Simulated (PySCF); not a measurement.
**C3H13PSi2: excited-state calculation**

- system: C3H13PSi2
- method: TDDFT PBE0/def2-SVPD, vertical, gas phase, core orbitals frozen in the response (PySCF 2.14.0)

The geometry comes from this level: GFN2-xTB. It belongs to a series of runs on one base structure; here: H replaced by SiMe3.

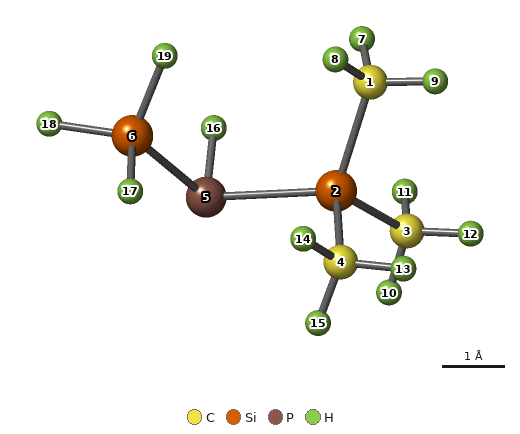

Figure 1. The structure as given in the input (ball-and-stick view, seen at a tilt; atoms are numbered from 1 in the order of the input).

The input:
```
{"job": {"kind": "uv", "xc": "PBE0", "basis": "def2-SVPD", "nstates": 8, "ntriplets": 3}, "charge": 0, "multiplicity": 1}
C     -0.943589    -0.845640     1.449311
Si    -0.559738    -0.000009    -0.225338
C     -1.851567    -0.556628    -1.516913
C     -0.609921     1.896123    -0.016393
P      1.470584    -0.529020    -1.077506
Si     2.850686    -0.054963     0.602535
H     -0.814564    -1.922348     1.383852
H     -0.290081    -0.482101     2.236938
H     -1.968093    -0.655621     1.754692
H     -1.657401    -0.096996    -2.481294
H     -1.829399    -1.633332    -1.657638
H     -2.856544    -0.281059    -1.211939
H     -1.601966     2.236925     0.262366
H      0.084359     2.227966     0.749767
H     -0.335663     2.390376    -0.943546
H      1.375046    -1.878050    -0.796845
H      2.901868     1.400939     0.733514
H      4.167287    -0.579637     0.240649
H      2.458893    -0.627676     1.894593
```

The first line tells a small driver script what to run in PySCF; the rest is the geometry in Å.

Launch command:
```bash
OMP_NUM_THREADS=1 python <driver script> task.json out
```

Log:
```
coarse grid: 16192 points
cycle   1  E = -1041.4475945847  dE =  6.647e-03  |g| = 4.843e-01  |ddm| = 5.628e+00
cycle   2  E = -1041.4372289309  dE =  1.037e-02  |g| = 5.199e-01  |ddm| = 1.296e+00
cycle   3  E = -1041.5104686697  dE = -7.324e-02  |g| = 2.951e-02  |ddm| = 6.633e-01
cycle   4  E = -1041.5106708002  dE = -2.021e-04  |g| = 1.803e-02  |ddm| = 1.058e-01
cycle   5  E = -1041.5107848184  dE = -1.140e-04  |g| = 1.935e-03  |ddm| = 4.655e-02
cycle   6  E = -1041.5107860347  dE = -1.216e-06  |g| = 7.677e-04  |ddm| = 6.700e-03
final grid: 139240 points
cycle   7  E = -1041.6351202032  dE = -3.569e-05  |g| = 7.602e-03  |ddm| = 1.134e-01
cycle   8  E = -1041.6351145482  dE =  5.655e-06  |g| = 8.824e-03  |ddm| = 2.356e-02
cycle   9  E = -1041.6351356817  dE = -2.113e-05  |g| = 3.283e-04  |ddm| = 1.221e-02
cycle  10  E = -1041.6351357182  dE = -3.645e-08  |g| = 1.412e-04  |ddm| = 1.198e-03
cycle  11  E = -1041.6351357251  dE = -6.920e-09  |g| = 3.185e-05  |ddm| = 3.770e-04
cycle  12  E = -1041.6351357254  dE = -3.095e-10  |g| = 6.809e-06  |ddm| = 7.834e-05
```

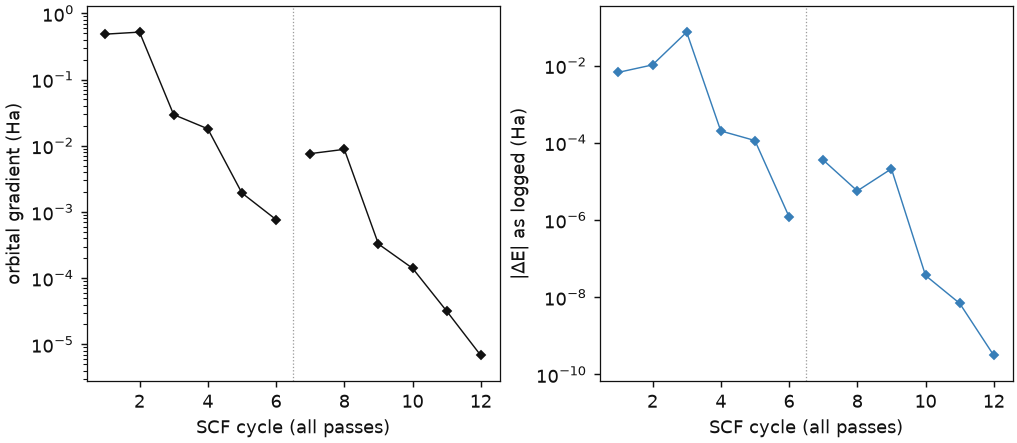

Figure 2. Convergence of the self-consistent field: orbital gradient and size of the energy change against the SCF cycle. The dotted line marks the change from a coarse to the final integration grid. The first 6 cycles use a coarse grid, the final grid takes over at cycle 7, and the field converges after 12 cycles in all.

```
converged SCF energy = -1041.6351357254

Static polarisability (au): isotropic 120.414, principal 106.456 114.305 140.481

Singlet excitations
state   eV       nm        f      main configurations
  1   5.9720    207.6   0.00666   H->L 0.77, H->L+2 0.09, H->L+1 0.08
  2   6.1481    201.7   0.05858   H->L+1 0.81, H->L 0.11
  3   6.4800    191.3   0.03952   H->L+2 0.52, H->L+4 0.32
  4   6.5949    188.0   0.01762   H->L+4 0.51, H->L+2 0.24, H->L+3 0.15
  5   6.6729    185.8   0.05824   H->L+3 0.78, H->L+4 0.08
  6   7.0011    177.1   0.00803   H->L+5 0.84
  7   7.3173    169.4   0.02949   H-1->L 0.79
  8   7.4195    167.1   0.12777   H-1->L+1 0.67, H->L+6 0.19

Triplet excitations (Tamm-Dancoff, eV): 5.3315 5.5279 5.9619
```

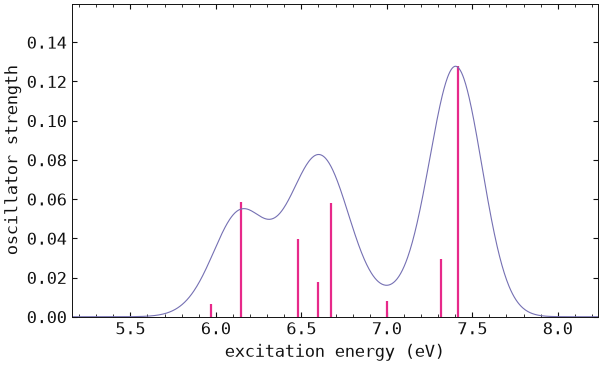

Figure 3. Computed excitations as sticks (degenerate states added up, dark ones marked on the axis), with a Gaussian envelope of 0.35 eV full width at half maximum, scaled to the tallest. Of the 8 states the lowest lies at 5.97 eV (f = 0.007); the strongest line is at 7.42 eV, or 167 nm (f = 0.128).

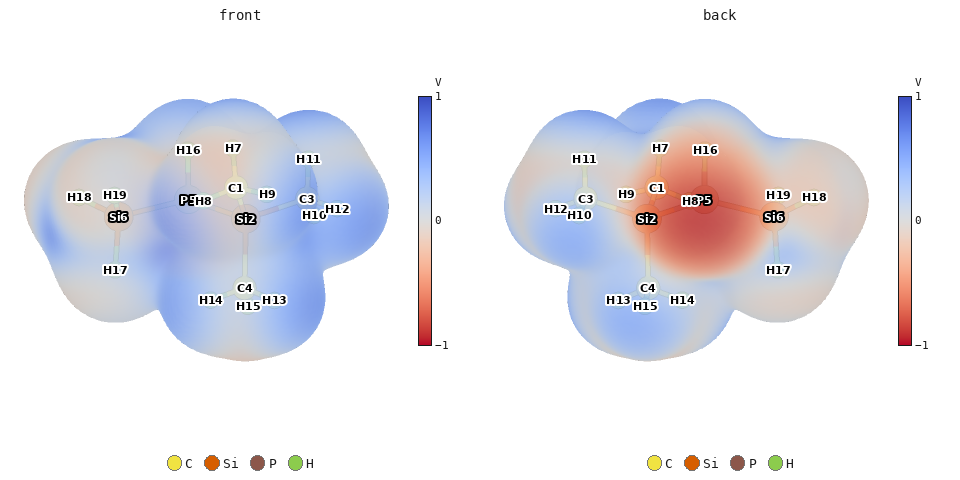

Figure 4. The molecular electrostatic potential painted on the density surface at 0.001 e/bohr³, seen face on and from behind; red is negative and blue positive. Its dipole moment is 1.39 D.

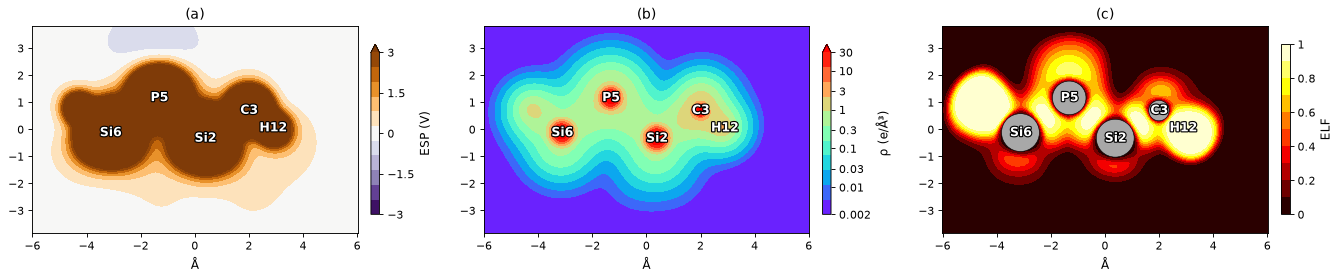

Figure 5. (a) electrostatic potential; (b) total electron density; (c) electron localisation function on the plane of atoms Si2, C3 and H12. Grey discs, where drawn, cover atomic cores. The plane passes through Si, C, P and H nuclei. Si–P (2.23 Å): ρ is about 0.74 e/Å³ halfway; the ELF peaks at about 0.95 between the atoms (a covalent bond). C–H (1.09 Å): ρ at the midpoint is about 1.9 e/Å³; the ELF climbs to about 1 towards the hydrogen, as it does in any bond to H; a covalent bond by its length.

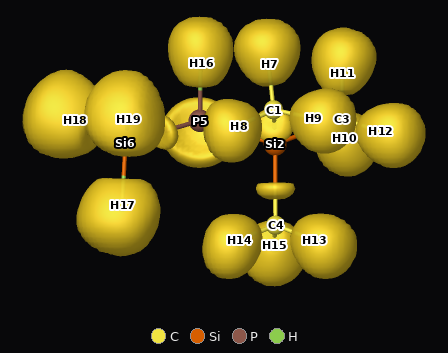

Figure 6. Isosurface of the electron localisation function at 0.9 (yellow), seen face on. Core shells and regions of very low density are left out. Values along some short contacts: C–Si (1.91 Å): the ELF peaks at about 0.95 between the atoms, which marks a covalent bond. Si–P (2.23 Å): the ELF peaks at about 0.95 between the atoms (localised, shared-pair bonding).

Summary:

```csv
quantity,value
outcome,converged
total energy,−1041.635136 hartree
HOMO,−6.94 eV
LUMO,0.25 eV
dipole moment,1.39 D
mean polarisability,120.41 a.u.
lowest singlet excitation,5.97 eV
hardware,"1 CPU thread, shared host"
wall time,54 s
peak memory,0.88 GiB
```

Hardware used: one thread of Arm Neoverse V1. The machine was shared with other jobs.
